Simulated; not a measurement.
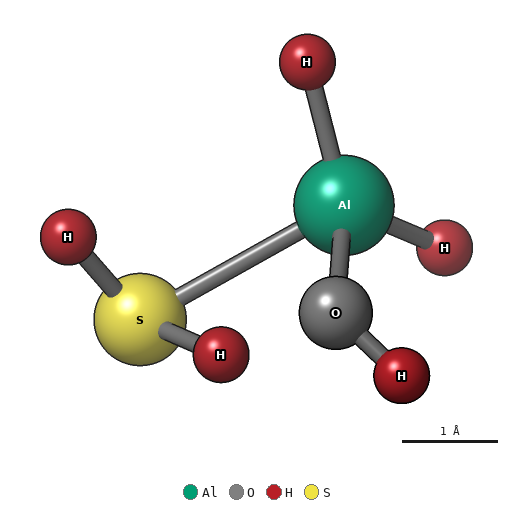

**Figure 1.** The input geometry (ball-and-stick view, seen at a tilt). Sticks mark near contacts.

AlH$_{5}$SO: molecular dynamics (part 1 of 4)

The run: molecular dynamics of AlH$_{5}$SO. Method and program: RKS PBE/def2-SVP.

It belongs to a series of runs on one base structure; here: dynamics from the highest image of the converged band.

### The input
```yaml
crystal:
  periodic: [false, false, false]
  atoms:
    - { symbol: Al, position_ang: [0.019477, 0.235699, 0.164375] }
    - { symbol: O, position_ang: [-0.206288, -0.163829, 1.943492] }
    - { symbol: H, position_ang: [-0.970908, -0.676862, 2.261601] }
    - { symbol: H, position_ang: [1.51776, 0.027281, -0.344793] }
    - { symbol: H, position_ang: [-1.296495, 0.02319, -0.721363] }
    - { symbol: S, position_ang: [-0.094061, 2.532524, 1.153933] }
    - { symbol: H, position_ang: [1.242722, 2.589499, 1.414863] }
    - { symbol: H, position_ang: [-0.280107, 1.304598, 2.018792] }
basis:
  gaussian: { orbitals: def2-SVP }
hamiltonian:
  xc: pbe
md:
  timestep: 0.5
  n_steps: 200
  ensemble: nve
  temperature: 300.0
  initial_velocities: maxwell_boltzmann
  seed: 5867
```

Hardware: 1 thread of Arm Neoverse V1, 24 GiB of memory available, shared host.

Run as:
```bash
dft run input.yaml --threads 1 --pin off --max-ram 2048MiB --backend cpu --events-out ev --progress --plain --runs-dir out
```

### Log
```
Engine: dft, aarch64-unknown-linux-gnu
Functional definition: PBE
  parameter kappa = 0.804
  parameter beta = 0.06672455060314922
  exchange = pbe_x(kappa = kappa, mu = beta*pi^2/3)
  correlation = pbe_c(beta = beta)
831 factors; their error is unknown
mean field evaluation 1: about -19538.1757 eV, gradient 5.5e1 eV
mean field evaluation 2: about -19502.9801 eV, gradient 1.4e2 eV
mean field evaluation 4: about -19543.8409 eV, gradient 6.6e0 eV
mean field evaluation 8: about -19543.9758 eV, gradient 3.0e-1 eV
mean field evaluation 16: about -19543.9350 eV, gradient 7.3e-5 eV
mean field -19543.93504397 eV, -718.2263655108 hartree, gradient 1.1e-5 eV, S^2 0.000000; 0 other end points of the search recorded, 0 dependent functions left out
the calculation of the forces begins
reference -19543.93508059 eV, -718.2263668569 hartree; 21, 21 occupied and 54, 54 virtual orbitals, 831 factors
md step     0: t =     0.00 fs  T =   300.0 K  F+E_penalty+E_count = -19543.93504397 eV  E_kin = 0.232668 eV  conserved = -19543.70237597 eV  (26 SCF iters)
these checks for a lower state are left out or cut short: starts, cluster_reference, orbital_swaps, neighbouring_geometries, increment
831 factors; their error is unknown
mean field -19543.93332931 eV, -718.2263024983 hartree, gradient 9.6e-6 eV, S^2 0.000000; 0 other end points of the search recorded, 0 dependent functions left out
the calculation of the forces begins
reference -19543.93336596 eV, -718.2263038452 hartree; 21, 21 occupied and 54, 54 virtual orbitals, 831 factors
md step     1: t =     0.50 fs  T =   297.8 K  F+E_penalty+E_count = -19543.93332931 eV  E_kin = 0.230965 eV  conserved = -19543.70236417 eV  (27 SCF iters)
[... from here on the SCF iterations and repeated set-up lines of each step are left out, up to the last step ...]
md step     2: t =     1.00 fs  T =   291.4 K  F+E_penalty+E_count = -19543.92836165 eV  E_kin = 0.226025 eV  conserved = -19543.70233636 eV  (27 SCF iters)
md step     3: t =     1.50 fs  T =   281.4 K  F+E_penalty+E_count = -19543.92057146 eV  E_kin = 0.218275 eV  conserved = -19543.70229675 eV  (27 SCF iters)
md step     4: t =     2.00 fs  T =   268.6 K  F+E_penalty+E_count = -19543.91057836 eV  E_kin = 0.208327 eV  conserved = -19543.70225114 eV  (27 SCF iters)
md step     5: t =     2.50 fs  T =   253.9 K  F+E_penalty+E_count = -19543.89909955 eV  E_kin = 0.196894 eV  conserved = -19543.70220540 eV  (27 SCF iters)
md step     6: t =     3.00 fs  T =   238.1 K  F+E_penalty+E_count = -19543.88685775 eV  E_kin = 0.184694 eV  conserved = -19543.70216415 eV  (28 SCF iters)
md step     7: t =     3.50 fs  T =   222.3 K  F+E_penalty+E_count = -19543.87450802 eV  E_kin = 0.172378 eV  conserved = -19543.70213010 eV  (28 SCF iters)
md step     8: t =     4.00 fs  T =   206.9 K  F+E_penalty+E_count = -19543.86259453 eV  E_kin = 0.160491 eV  conserved = -19543.70210358 eV  (28 SCF iters)
md step     9: t =     4.50 fs  T =   192.7 K  F+E_penalty+E_count = -19543.85154015 eV  E_kin = 0.149456 eV  conserved = -19543.70208383 eV  (28 SCF iters)
md step    10: t =     5.00 fs  T =   180.0 K  F+E_penalty+E_count = -19543.84165827 eV  E_kin = 0.139589 eV  conserved = -19543.70206976 eV  (28 SCF iters)
md step    11: t =     5.50 fs  T =   169.1 K  F+E_penalty+E_count = -19543.83317276 eV  E_kin = 0.131112 eV  conserved = -19543.70206034 eV  (28 SCF iters)
md step    12: t =     6.00 fs  T =   160.1 K  F+E_penalty+E_count = -19543.82623263 eV  E_kin = 0.124177 eV  conserved = -19543.70205560 eV  (28 SCF iters)
md step    13: t =     6.50 fs  T =   153.3 K  F+E_penalty+E_count = -19543.82091159 eV  E_kin = 0.118855 eV  conserved = -19543.70205660 eV  (28 SCF iters)
md step    14: t =     7.00 fs  T =   148.4 K  F+E_penalty+E_count = -19543.81719372 eV  E_kin = 0.115129 eV  conserved = -19543.70206436 eV  (27 SCF iters)
md step    15: t =     7.50 fs  T =   145.5 K  F+E_penalty+E_count = -19543.81495761 eV  E_kin = 0.112878 eV  conserved = -19543.70207937 eV  (28 SCF iters)
md step    16: t =     8.00 fs  T =   144.2 K  F+E_penalty+E_count = -19543.81397161 eV  E_kin = 0.111871 eV  conserved = -19543.70210041 eV  (28 SCF iters)
md step    17: t =     8.50 fs  T =   144.1 K  F+E_penalty+E_count = -19543.81391261 eV  E_kin = 0.111788 eV  conserved = -19543.70212478 eV  (28 SCF iters)
md step    18: t =     9.00 fs  T =   144.7 K  F+E_penalty+E_count = -19543.81440828 eV  E_kin = 0.112259 eV  conserved = -19543.70214882 eV  (26 SCF iters)
md step    19: t =     9.50 fs  T =   145.6 K  F+E_penalty+E_count = -19543.81509353 eV  E_kin = 0.112925 eV  conserved = -19543.70216895 eV  (28 SCF iters)
md step    20: t =    10.00 fs  T =   146.3 K  F+E_penalty+E_count = -19543.81566603 eV  E_kin = 0.113483 eV  conserved = -19543.70218265 eV  (28 SCF iters)
md step    21: t =    10.50 fs  T =   146.7 K  F+E_penalty+E_count = -19543.81592571 eV  E_kin = 0.113737 eV  conserved = -19543.70218866 eV  (28 SCF iters)
md step    22: t =    11.00 fs  T =   146.5 K  F+E_penalty+E_count = -19543.81579093 eV  E_kin = 0.113604 eV  conserved = -19543.70218739 eV  (28 SCF iters)
md step    23: t =    11.50 fs  T =   145.8 K  F+E_penalty+E_count = -19543.81528933 eV  E_kin = 0.113109 eV  conserved = -19543.70218063 eV  (28 SCF iters)
md step    24: t =    12.00 fs  T =   144.9 K  F+E_penalty+E_count = -19543.81452925 eV  E_kin = 0.112358 eV  conserved = -19543.70217137 eV  (28 SCF iters)
md step    25: t =    12.50 fs  T =   143.8 K  F+E_penalty+E_count = -19543.81365884 eV  E_kin = 0.111497 eV  conserved = -19543.70216217 eV  (28 SCF iters)
md step    26: t =    13.00 fs  T =   142.7 K  F+E_penalty+E_count = -19543.81282480 eV  E_kin = 0.110670 eV  conserved = -19543.70215486 eV  (28 SCF iters)
md step    27: t =    13.50 fs  T =   141.8 K  F+E_penalty+E_count = -19543.81213862 eV  E_kin = 0.109987 eV  conserved = -19543.70215155 eV  (28 SCF iters)
md step    28: t =    14.00 fs  T =   141.2 K  F+E_penalty+E_count = -19543.81165115 eV  E_kin = 0.109498 eV  conserved = -19543.70215287 eV  (28 SCF iters)
md step    29: t =    14.50 fs  T =   140.8 K  F+E_penalty+E_count = -19543.81134124 eV  E_kin = 0.109183 eV  conserved = -19543.70215854 eV  (28 SCF iters)
md step    30: t =    15.00 fs  T =   140.5 K  F+E_penalty+E_count = -19543.81111567 eV  E_kin = 0.108948 eV  conserved = -19543.70216805 eV  (28 SCF iters)
md step    31: t =    15.50 fs  T =   140.1 K  F+E_penalty+E_count = -19543.81081727 eV  E_kin = 0.108637 eV  conserved = -19543.70218070 eV  (28 SCF iters)
md step    32: t =    16.00 fs  T =   139.3 K  F+E_penalty+E_count = -19543.81024066 eV  E_kin = 0.108046 eV  conserved = -19543.70219451 eV  (28 SCF iters)
md step    33: t =    16.50 fs  T =   137.9 K  F+E_penalty+E_count = -19543.80916040 eV  E_kin = 0.106953 eV  conserved = -19543.70220726 eV  (28 SCF iters)
md step    34: t =    17.00 fs  T =   135.6 K  F+E_penalty+E_count = -19543.80736835 eV  E_kin = 0.105152 eV  conserved = -19543.70221591 eV  (28 SCF iters)
md step    35: t =    17.50 fs  T =   132.2 K  F+E_penalty+E_count = -19543.80472008 eV  E_kin = 0.102502 eV  conserved = -19543.70221762 eV  (28 SCF iters)
md step    36: t =    18.00 fs  T =   127.6 K  F+E_penalty+E_count = -19543.80117968 eV  E_kin = 0.098969 eV  conserved = -19543.70221053 eV  (28 SCF iters)
md step    37: t =    18.50 fs  T =   122.0 K  F+E_penalty+E_count = -19543.79684995 eV  E_kin = 0.094656 eV  conserved = -19543.70219440 eV  (25 SCF iters)
md step    38: t =    19.00 fs  T =   115.8 K  F+E_penalty+E_count = -19543.79197613 eV  E_kin = 0.089805 eV  conserved = -19543.70217079 eV  (28 SCF iters)
md step    39: t =    19.50 fs  T =   109.3 K  F+E_penalty+E_count = -19543.78691955 eV  E_kin = 0.084776 eV  conserved = -19543.70214366 eV  (28 SCF iters)
md step    40: t =    20.00 fs  T =   103.1 K  F+E_penalty+E_count = -19543.78210269 eV  E_kin = 0.079986 eV  conserved = -19543.70211700 eV  (28 SCF iters)
md step    41: t =    20.50 fs  T =    97.8 K  F+E_penalty+E_count = -19543.77794359 eV  E_kin = 0.075849 eV  conserved = -19543.70209493 eV  (28 SCF iters)
md step    42: t =    21.00 fs  T =    93.8 K  F+E_penalty+E_count = -19543.77479175 eV  E_kin = 0.072712 eV  conserved = -19543.70208004 eV  (28 SCF iters)
md step    43: t =    21.50 fs  T =    91.3 K  F+E_penalty+E_count = -19543.77288305 eV  E_kin = 0.070809 eV  conserved = -19543.70207374 eV  (28 SCF iters)
md step    44: t =    22.00 fs  T =    90.6 K  F+E_penalty+E_count = -19543.77231894 eV  E_kin = 0.070243 eV  conserved = -19543.70207570 eV  (28 SCF iters)
md step    45: t =    22.50 fs  T =    91.5 K  F+E_penalty+E_count = -19543.77307135 eV  E_kin = 0.070987 eV  conserved = -19543.70208439 eV  (28 SCF iters)
md step    46: t =    23.00 fs  T =    94.0 K  F+E_penalty+E_count = -19543.77500527 eV  E_kin = 0.072907 eV  conserved = -19543.70209792 eV  (28 SCF iters)
md step    47: t =    23.50 fs  T =    97.7 K  F+E_penalty+E_count = -19543.77790711 eV  E_kin = 0.075792 eV  conserved = -19543.70211493 eV  (28 SCF iters)
md step    48: t =    24.00 fs  T =   102.3 K  F+E_penalty+E_count = -19543.78150754 eV  E_kin = 0.079373 eV  conserved = -19543.70213464 eV  (28 SCF iters)
md step    49: t =    24.50 fs  T =   107.5 K  F+E_penalty+E_count = -19543.78549414 eV  E_kin = 0.083338 eV  conserved = -19543.70215649 eV  (28 SCF iters)
md step    50: t =    25.00 fs  T =   112.6 K  F+E_penalty+E_count = -19543.78951788 eV  E_kin = 0.087338 eV  conserved = -19543.70218034 eV  (28 SCF iters)
md step    51: t =    25.50 fs  T =   117.3 K  F+E_penalty+E_count = -19543.79320006 eV  E_kin = 0.090995 eV  conserved = -19543.70220486 eV  (28 SCF iters)
md step    52: t =    26.00 fs  T =   121.1 K  F+E_penalty+E_count = -19543.79615363 eV  E_kin = 0.093926 eV  conserved = -19543.70222806 eV  (28 SCF iters)
md step    53: t =    26.50 fs  T =   123.5 K  F+E_penalty+E_count = -19543.79801917 eV  E_kin = 0.095773 eV  conserved = -19543.70224648 eV  (28 SCF iters)
md step    54: t =    27.00 fs  T =   124.1 K  F+E_penalty+E_count = -19543.79851512 eV  E_kin = 0.096258 eV  conserved = -19543.70225717 eV  (28 SCF iters)
md step    55: t =    27.50 fs  T =   122.8 K  F+E_penalty+E_count = -19543.79748558 eV  E_kin = 0.095228 eV  conserved = -19543.70225795 eV  (26 SCF iters)
md step    56: t =    28.00 fs  T =   119.5 K  F+E_penalty+E_count = -19543.79493432 eV  E_kin = 0.092686 eV  conserved = -19543.70224811 eV  (28 SCF iters)
md step    57: t =    28.50 fs  T =   114.5 K  F+E_penalty+E_count = -19543.79103487 eV  E_kin = 0.088806 eV  conserved = -19543.70222853 eV  (28 SCF iters)
md step    58: t =    29.00 fs  T =   108.2 K  F+E_penalty+E_count = -19543.78611481 eV  E_kin = 0.083913 eV  conserved = -19543.70220146 eV  (28 SCF iters)
md step    59: t =    29.50 fs  T =   101.2 K  F+E_penalty+E_count = -19543.78061883 eV  E_kin = 0.078449 eV  conserved = -19543.70217002 eV  (28 SCF iters)
md step    60: t =    30.00 fs  T =    94.0 K  F+E_penalty+E_count = -19543.77505840 eV  E_kin = 0.072921 eV  conserved = -19543.70213745 eV  (28 SCF iters)
md step    61: t =    30.50 fs  T =    87.5 K  F+E_penalty+E_count = -19543.76995760 eV  E_kin = 0.067850 eV  conserved = -19543.70210721 eV  (28 SCF iters)
md step    62: t =    31.00 fs  T =    82.2 K  F+E_penalty+E_count = -19543.76580051 eV  E_kin = 0.063718 eV  conserved = -19543.70208243 eV  (28 SCF iters)
md step    63: t =    31.50 fs  T =    78.5 K  F+E_penalty+E_count = -19543.76298502 eV  E_kin = 0.060920 eV  conserved = -19543.70206483 eV  (28 SCF iters)
md step    64: t =    32.00 fs  T =    77.0 K  F+E_penalty+E_count = -19543.76178928 eV  E_kin = 0.059733 eV  conserved = -19543.70205639 eV  (28 SCF iters)
md step    65: t =    32.50 fs  T =    77.7 K  F+E_penalty+E_count = -19543.76234639 eV  E_kin = 0.060288 eV  conserved = -19543.70205792 eV  (28 SCF iters)
md step    66: t =    33.00 fs  T =    80.7 K  F+E_penalty+E_count = -19543.76463273 eV  E_kin = 0.062564 eV  conserved = -19543.70206911 eV  (28 SCF iters)
md step    67: t =    33.50 fs  T =    85.6 K  F+E_penalty+E_count = -19543.76847082 eV  E_kin = 0.066382 eV  conserved = -19543.70208851 eV  (28 SCF iters)
md step    68: t =    34.00 fs  T =    92.1 K  F+E_penalty+E_count = -19543.77354993 eV  E_kin = 0.071436 eV  conserved = -19543.70211412 eV  (28 SCF iters)
md step    69: t =    34.50 fs  T =    99.7 K  F+E_penalty+E_count = -19543.77946415 eV  E_kin = 0.077322 eV  conserved = -19543.70214188 eV  (28 SCF iters)
md step    70: t =    35.00 fs  T =   107.8 K  F+E_penalty+E_count = -19543.78577132 eV  E_kin = 0.083604 eV  conserved = -19543.70216762 eV  (28 SCF iters)
md step    71: t =    35.50 fs  T =   115.9 K  F+E_penalty+E_count = -19543.79205925 eV  E_kin = 0.089872 eV  conserved = -19543.70218744 eV  (28 SCF iters)
md step    72: t =    36.00 fs  T =   123.5 K  F+E_penalty+E_count = -19543.79800738 eV  E_kin = 0.095809 eV  conserved = -19543.70219884 eV  (28 SCF iters)
md step    73: t =    36.50 fs  T =   130.5 K  F+E_penalty+E_count = -19543.80342726 eV  E_kin = 0.101226 eV  conserved = -19543.70220129 eV  (28 SCF iters)
md step    74: t =    37.00 fs  T =   136.8 K  F+E_penalty+E_count = -19543.80827186 eV  E_kin = 0.106076 eV  conserved = -19543.70219624 eV  (26 SCF iters)
md step    75: t =    37.50 fs  T =   142.4 K  F+E_penalty+E_count = -19543.81261310 eV  E_kin = 0.110427 eV  conserved = -19543.70218655 eV  (28 SCF iters)
md step    76: t =    38.00 fs  T =   147.5 K  F+E_penalty+E_count = -19543.81659714 eV  E_kin = 0.114421 eV  conserved = -19543.70217585 eV  (28 SCF iters)
md step    77: t =    38.50 fs  T =   152.4 K  F+E_penalty+E_count = -19543.82039110 eV  E_kin = 0.118224 eV  conserved = -19543.70216691 eV  (28 SCF iters)
md step    78: t =    39.00 fs  T =   157.3 K  F+E_penalty+E_count = -19543.82413809 eV  E_kin = 0.121977 eV  conserved = -19543.70216132 eV  (28 SCF iters)
md step    79: t =    39.50 fs  T =   162.2 K  F+E_penalty+E_count = -19543.82792954 eV  E_kin = 0.125770 eV  conserved = -19543.70215954 eV  (28 SCF iters)
md step    80: t =    40.00 fs  T =   167.2 K  F+E_penalty+E_count = -19543.83179686 eV  E_kin = 0.129636 eV  conserved = -19543.70216103 eV  (28 SCF iters)
md step    81: t =    40.50 fs  T =   172.2 K  F+E_penalty+E_count = -19543.83571859 eV  E_kin = 0.133554 eV  conserved = -19543.70216503 eV  (28 SCF iters)
md step    82: t =    41.00 fs  T =   177.2 K  F+E_penalty+E_count = -19543.83963254 eV  E_kin = 0.137462 eV  conserved = -19543.70217090 eV  (28 SCF iters)
md step    83: t =    41.50 fs  T =   182.1 K  F+E_penalty+E_count = -19543.84344493 eV  E_kin = 0.141266 eV  conserved = -19543.70217901 eV  (28 SCF iters)
md step    84: t =    42.00 fs  T =   186.8 K  F+E_penalty+E_count = -19543.84702847 eV  E_kin = 0.144839 eV  conserved = -19543.70218927 eV  (28 SCF iters)
md step    85: t =    42.50 fs  T =   190.8 K  F+E_penalty+E_count = -19543.85021756 eV  E_kin = 0.148015 eV  conserved = -19543.70220253 eV  (28 SCF iters)
md step    86: t =    43.00 fs  T =   194.2 K  F+E_penalty+E_count = -19543.85280206 eV  E_kin = 0.150584 eV  conserved = -19543.70221773 eV  (28 SCF iters)
md step    87: t =    43.50 fs  T =   196.4 K  F+E_penalty+E_count = -19543.85453931 eV  E_kin = 0.152306 eV  conserved = -19543.70223316 eV  (28 SCF iters)
md step    88: t =    44.00 fs  T =   197.2 K  F+E_penalty+E_count = -19543.85518401 eV  E_kin = 0.152938 eV  conserved = -19543.70224567 eV  (28 SCF iters)
md step    89: t =    44.50 fs  T =   196.4 K  F+E_penalty+E_count = -19543.85453738 eV  E_kin = 0.152285 eV  conserved = -19543.70225227 eV  (28 SCF iters)
md step    90: t =    45.00 fs  T =   193.7 K  F+E_penalty+E_count = -19543.85249960 eV  E_kin = 0.150250 eV  conserved = -19543.70224991 eV  (28 SCF iters)
md step    91: t =    45.50 fs  T =   189.4 K  F+E_penalty+E_count = -19543.84911425 eV  E_kin = 0.146877 eV  conserved = -19543.70223720 eV  (28 SCF iters)
md step    92: t =    46.00 fs  T =   183.6 K  F+E_penalty+E_count = -19543.84458913 eV  E_kin = 0.142375 eV  conserved = -19543.70221455 eV  (28 SCF iters)
md step    93: t =    46.50 fs  T =   176.8 K  F+E_penalty+E_count = -19543.83928963 eV  E_kin = 0.137106 eV  conserved = -19543.70218375 eV  (26 SCF iters)
md step    94: t =    47.00 fs  T =   169.6 K  F+E_penalty+E_count = -19543.83370824 eV  E_kin = 0.131560 eV  conserved = -19543.70214785 eV  (27 SCF iters)
md step    95: t =    47.50 fs  T =   162.9 K  F+E_penalty+E_count = -19543.82841604 eV  E_kin = 0.126306 eV  conserved = -19543.70211036 eV  (28 SCF iters)
md step    96: t =    48.00 fs  T =   157.2 K  F+E_penalty+E_count = -19543.82400568 eV  E_kin = 0.121931 eV  conserved = -19543.70207499 eV  (28 SCF iters)
md step    97: t =    48.50 fs  T =   153.4 K  F+E_penalty+E_count = -19543.82103221 eV  E_kin = 0.118986 eV  conserved = -19543.70204579 eV  (28 SCF iters)
md step    98: t =    49.00 fs  T =   152.1 K  F+E_penalty+E_count = -19543.81995400 eV  E_kin = 0.117928 eV  conserved = -19543.70202573 eV  (27 SCF iters)
md step    99: t =    49.50 fs  T =   153.5 K  F+E_penalty+E_count = -19543.82108149 eV  E_kin = 0.119063 eV  conserved = -19543.70201817 eV  (27 SCF iters)
md step   100: t =    50.00 fs  T =   158.0 K  F+E_penalty+E_count = -19543.82453035 eV  E_kin = 0.122505 eV  conserved = -19543.70202514 eV  (28 SCF iters)
md step   101: t =    50.50 fs  T =   165.2 K  F+E_penalty+E_count = -19543.83018908 eV  E_kin = 0.128141 eV  conserved = -19543.70204784 eV  (28 SCF iters)
md step   102: t =    51.00 fs  T =   174.9 K  F+E_penalty+E_count = -19543.83770394 eV  E_kin = 0.135619 eV  conserved = -19543.70208529 eV  (28 SCF iters)
md step   103: t =    51.50 fs  T =   186.1 K  F+E_penalty+E_count = -19543.84649322 eV  E_kin = 0.144359 eV  conserved = -19543.70213465 eV  (28 SCF iters)
md step   104: t =    52.00 fs  T =   198.1 K  F+E_penalty+E_count = -19543.85579531 eV  E_kin = 0.153605 eV  conserved = -19543.70219014 eV  (28 SCF iters)
md step   105: t =    52.50 fs  T =   209.5 K  F+E_penalty+E_count = -19543.86475588 eV  E_kin = 0.162511 eV  conserved = -19543.70224474 eV  (27 SCF iters)
md step   106: t =    53.00 fs  T =   219.5 K  F+E_penalty+E_count = -19543.87254247 eV  E_kin = 0.170253 eV  conserved = -19543.70228988 eV  (27 SCF iters)
```

Time and hardware: the PBE/def2-SVP dynamics run behind this (8 atoms in its input) took 6.4 min of wall time on one thread of Arm Neoverse V1. The machine was shared, and the program was a development build.
